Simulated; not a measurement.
# Ge3H (hydrogen-terminated (001) film, symmetric dihydride, 12 layers): the gap up the ladder of methods, part 2 of 2

Which level of theory is worth its cost for the gap of Ge3H (hydrogen-terminated (001) film, symmetric dihydride, 12 layers)?

Density functionals, hybrids and G0W0, plane waves, PAW. Known limits of the many-body steps: not at the basis limit; coarse mesh for a sheet; no spin-orbit coupling.

So far. Step 3 (PBEsol+SOC on the 6×6×1 mesh): The gap stands −0.08 eV against PBEsol. Step 4 (HSE06 on the 6×6×1 mesh): The gap stands +0.76 eV against PBEsol, and the conduction bottom moves to (0.000, 0.500, 0.000).

In doubt: masses and optical values from hybrid runs of this build are listed as unsure (step 6), which bears on the screening that GW takes from such a start.

## Step 5: G0W0@PBEsol, 4×4×1 mesh, 1366 empty bands, screening to 75 eV, PAW set soft_1 files

Now the one-shot GW correction: screening in the RPA, then the self-energy of the levels asked for. This step takes PAW set soft_1 files.

This step: G0W0 on PBEsol, plane waves, PAW; PAW set soft_1.

Contents of input.yaml:

```yaml
crystal:
  lattice:
    - [4.000810168, 0.0, 0.0]
    - [0.0, 4.000810168, 0.0]
    - [0.0, 0.0, 57.9]
  atoms:
    - { symbol: Ge, position: [0.0, 0.0, 0.366173649] }
    - { symbol: Ge, position: [1.0, 0.5, 0.3900647098] }
    - { symbol: Ge, position: [0.5, 0.5, 0.4144551672] }
    - { symbol: Ge, position: [0.5, 1.0, 0.4388543151] }
    - { symbol: Ge, position: [0.0, 0.0, 0.4633043648] }
    - { symbol: Ge, position: [1.0, 0.5, 0.4877660113] }
    - { symbol: Ge, position: [0.5, 0.5, 0.5122339887] }
    - { symbol: Ge, position: [0.5, 1.0, 0.5366956352] }
    - { symbol: Ge, position: [0.0, 0.0, 0.5611456849] }
    - { symbol: Ge, position: [1.0, 0.5, 0.5855448328] }
    - { symbol: Ge, position: [0.5, 0.5, 0.6099352902] }
    - { symbol: Ge, position: [0.5, 1.0, 0.633826351] }
    - { symbol: H, position: [0.3048298095, 1.0, 0.3500164872] }
    - { symbol: H, position: [0.6951701905, 1.0, 0.3500164872] }
    - { symbol: H, position: [0.1951701905, 1.0, 0.6499835128] }
    - { symbol: H, position: [0.8048298095, 0.0, 0.6499835128] }
  periodic: [true, true, false]
kpoints:
  mp_grid: { grid: [4, 4, 1] }
hamiltonian:
  xc: pbesol
  pseudopotentials: { kind: paw, paw: { folder: soft_1 }, xc_functional: pbe }
scf:
  occupations: { method: fixed }
  convergence: { dr2_threshold: 1.0e-10 }
gw:
  n_empty_bands: 1366
  ecut_chi: 75.0
  qp_bands: [v4, c4]
  qp_kpoints: band_edges
  screening: { model: contour_deformation }
```

On the command line:

```
dft run input.yaml --threads 3 --pin off --max-ram 92160MiB --backend cuda --events-out ev --progress --plain --runs-dir out --devices 1 --max-vram 13GiB
```

Numbers of over 12 decimals in the logs are rounded to 6 here.

Output:

```text
GPUs: using 1 of 1 available (devices: 1).
[...]
GPU FFT provider: cuFFT
GPU libraries: cuBLAS 13.8.2, cuFFT 12.4.0, cuSOLVER 12.3.4
Crystal: 16 atoms, lattice volume = 926.775 Å³
Basis set: ecut = 420 eV, 18137 PW (Γ)
Bands: 104, of which v1, the nominal top of the filled ones, is band 86 counted from 1 (85 counted from 0)
Symmetry: 8 space group operations
[...]
k-points: 9 of 16
[...]
1    90     -2.6814    -8.2465    -3.8733   -12.3202  0.7027    -2.4801    -2.4810  root *
[...]
8    87     -3.1135    -7.4033    -3.6282   -11.0999  0.7319    -3.0449    -3.0451  root
     8    88     -3.1135    -7.4033    -3.6282   -11.0999  0.7319    -3.0449    -3.0451  root
     8    89     -3.0386    -7.4841    -3.6639   -11.2198  0.7326    -2.9665    -2.9669  root
     8    90     -3.0386    -7.4841    -3.6639   -11.2198  0.7326    -2.9665    -2.9669  root
[key lines of the parts left out:]
SCF converged after 15 iterations
Free energy (F): -51102.837673 eV
Fermi energy:    -4.347518 eV
```

The job ended after 2.2 min (1 × NVIDIA H100 80GB HBM3 (shared by 6 runs) with 3 threads of AMD EPYC 7R13 (Zen 3), shared host; peak memory 7.9 GiB; 3.2 min of CPU time).

Numbers from this step:

```yaml
bands_summed: 1452
plane_waves_in_the_screening_matrix: 1293
g0w0_gap_on_the_mesh: 1.097 eV
k_of_the_valence_top: 0, 0, 0
k_of_the_conduction_bottom: 0, -0.5, 0
starting_gap_on_the_mesh: 0.6549 eV
least_direct_g0w0_gap_on_the_computed_points: 1.122 eV
```

The gap on the mesh goes from 0.65 eV to 1.10 eV, a correction of +0.44 eV, though a band edge has moved to another state.

## Step 6: G0W0@HSE06, 4×4×1 mesh, 635 empty bands, screening to 45 eV, PAW set soft_1 files

One-shot GW remembers its start. Another functional's orbitals and levels show by how much. Bands and cutoff are not those of the step before, so part of the change comes from them.

This step: G0W0 on HSE06, plane waves, PAW; PAW set soft_1.

Changes to input.yaml since step 5:

```diff
@@ -26,10 +26,9 @@
 hamiltonian:
-  xc: pbesol
-  pseudopotentials: { kind: paw, paw: { folder: soft_1 }, xc_functional: pbe }
+  xc: hse06
+  pseudopotentials: { kind: paw, paw: { folder: soft_1 } }
 scf:
   occupations: { method: fixed }
-  convergence: { dr2_threshold: 1.0e-10 }
 gw:
-  n_empty_bands: 1366
-  ecut_chi: 75.0
+  n_empty_bands: 635
+  ecut_chi: 45
   qp_bands: [v4, c4]
```

Output:

```text
GPUs: using 1 of 1 available (devices: 1).
[...]
GPU FFT provider: cuFFT
GPU libraries: cuBLAS 13.8.2, cuFFT 12.4.0, cuSOLVER 12.3.4
Crystal: 16 atoms, lattice volume = 926.775 Å³
Basis set: ecut = 420 eV, 18137 PW (Γ)
Bands: 104, of which v1, the nominal top of the filled ones, is band 86 counted from 1 (85 counted from 0)
Symmetry: 8 space group operations
[...]
k-points: 9 of 16
[...]
0    89     -3.1382   -10.2730    -3.1351   -13.8011  0.7828    -2.7420    -2.7451  root
     0    90     -2.9070    -7.2223    -3.3723   -10.7551  0.7799    -2.7460    -2.7465  root
[...]
8    87     -2.8281    -7.1080    -3.3216   -10.4974  0.7848    -2.7603    -2.7604  root
     8    88     -2.8281    -7.1080    -3.3216   -10.4974  0.7848    -2.7603    -2.7604  root
     8    89     -2.7393    -7.1890    -3.3461   -10.6001  0.7850    -2.6742    -2.6743  root
     8    90     -2.7393    -7.1890    -3.3461   -10.6001  0.7850    -2.6742    -2.6743  root
[key lines of the parts left out:]
Free energy (F): -51612.366978 eV
Fermi energy:    -4.714337 eV
```

It took 7.3 min on 1 × NVIDIA H100 80GB HBM3 (shared by 6 runs) with 3 threads; peak memory 5.6 GiB.

This step gave:

| Property | Result |
| --- | --- |
| bands summed | 721 |
| plane waves in the screening matrix | 587 |
| G0W0 gap on the mesh | 1.392 eV |
| k of the valence top | 0, 0, 0 |
| k of the conduction bottom | 0, 0, 0 |
| starting gap on the mesh | 1.456 eV |
| least direct G0W0 gap on the computed points | 1.392 eV |

Against the run with 4×4×1 mesh, 1366 empty bands, screening to 75 eV, PAW set soft_1 files on PBEsol, the gap moves by +0.30 eV, while the start moved by +0.80 eV.

## Step 7: All levels together

Times are wall times on 1 × NVIDIA H100 80GB HBM3 (shared by 6 runs) with 3 threads of AMD EPYC 7R13 (Zen 3), shared host, good to a factor of about two. G0W0 rows are gaps on the mesh, lowered by the amount that the mesh misses the start's edges, a rough step that assumes the same correction there, and left as they are where G0W0 moved an edge. Each GW time includes its own self-consistent start, and the row with a band path holds that path's cost.

```csv
level,mesh,"empty bands, cutoff",gap (eV),least direct gap (eV),time
PBEsol,6×6×1,-,0.66,0.66,19 s
PBEsol+SOC,6×6×1,-,0.58,0.58,18 s
HSE06,6×6×1,-,1.43,1.43,3.9 min
G0W0@PBEsol,4×4×1,"1366, 75 eV",1.10,-,2.2 min
G0W0@HSE06,4×4×1,"635, 45 eV",1.39,-,7.3 min
```

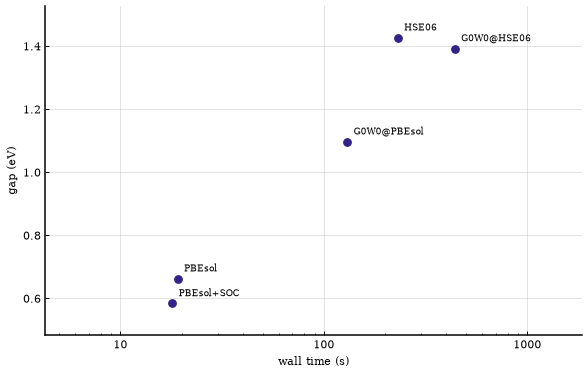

Gap against wall time for each level.

## Step 8: Outcome

| Item | Value |
| --- | --- |
| PBEsol | 0.66 eV |
| PBEsol+SOC | 0.58 eV |
| HSE06 | 1.43 eV |
| G0W0@PBEsol | 1.10 eV (1452 bands) |
| G0W0@HSE06 | 1.39 eV (721 bands) |
| how G0W0 is read | gap on the mesh, lowered by the amount that the mesh misses the start's edges, a rough step that assumes the same correction there |
| known limits | not at the basis limit; coarse mesh for a sheet; no spin-orbit coupling |

No functional comes within 0.25 eV of G0W0@PBEsol. Of the functionals, HSE06 lies nearest G0W0@PBEsol (+0.33 eV). The G0W0 values span 0.30 eV over their starting points, which themselves span 0.80 eV; the highest and lowest are at different counts of bands, so the spread is not like for like. Spin-orbit coupling changes the PBEsol gap by −0.08 eV; only rows marked SOC hold it. G0W0 puts an edge on another state, which the coupling can shift by another amount. The G0W0 rows differ in bands and cutoff, so their differences hold a basis part of either sign. Bands and cutoff are finite, so the gap is not at the basis limit. The miss can reach some tenths of an eV and take either sign; the mesh is an error of its own. In a film the band edges may be surface states, so its gap need not approach the bulk's. At these cutoffs the gaps of films stand short of the band limit, often by tenths of an eV, while the trend with thickness is less touched. The mesh in the plane is coarse for a sheet; gap and any exciton binding can still move on denser ones.

[Paths, hosts, dates, memory and timing lines, banners, echoed tables and standing remarks are left out of the program output.]

[Logs are printed without paths, hosts, clocks, repeated set-up lines and the standing remarks that a program may print on its own settings, such as how far it seeks lower states.]

[Runs of the session that timed out or met a known fault of the program may be left out.]

[Cells called generated may have been cut or substituted from an entry of the Crystallography Open Database or the Materials Project.]

[Hosts, paths, dates, database ids (printed as entryN), source tags and the programs' standing remarks are cut or masked in the printed files.]
